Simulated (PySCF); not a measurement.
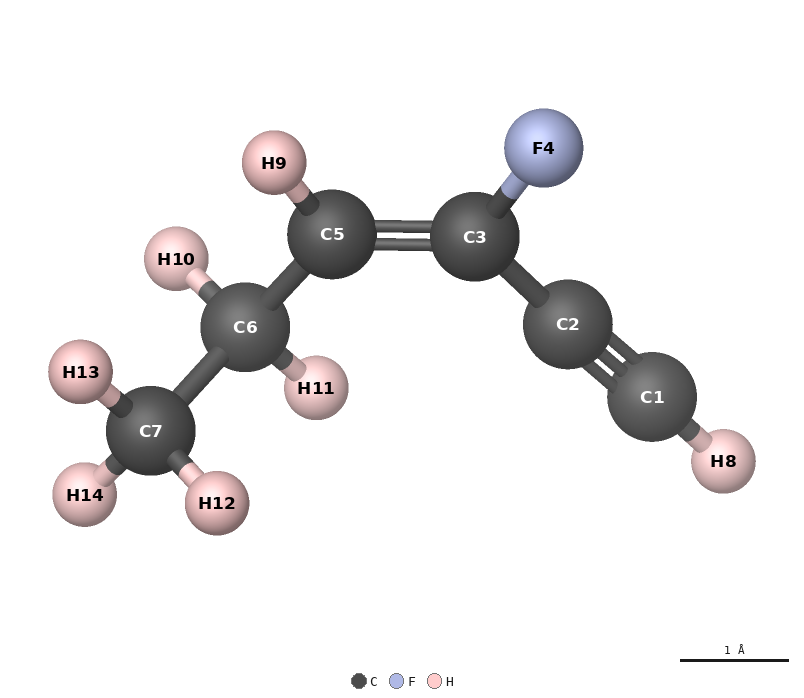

The view is orthographic, and the bar gives the scale. Computed geometry: GFN2-xTB optimisation. No frequency run is at hand to confirm it as a minimum.

Write Cartesian coordinates in Å in the frame of the picture: x to the right, y up, z towards the viewer, origin at the mean of the atomic positions.

```xyz
14
C6H7F
C    2.85  -0.54  -0.88
C    2.07   0.13  -0.27
C    1.20   0.95   0.50
F    1.84   1.77   1.37
C   -0.13   0.97   0.43
C   -0.93   0.10  -0.48
C   -1.81  -0.86   0.32
H    3.51  -1.14  -1.42
H   -0.66   1.64   1.09
H   -1.58   0.74  -1.09
H   -0.27  -0.46  -1.14
H   -1.20  -1.53   0.91
H   -2.47  -0.31   1.00
H   -2.43  -1.45  -0.35
```

The TDDFT wB97X-D/def2-SVPD run behind this (14 atoms in its input) took 34 s of wall time on one thread of Arm Neoverse V2, with a peak memory of 0.82 GiB. The host was shared, so the time is rough.
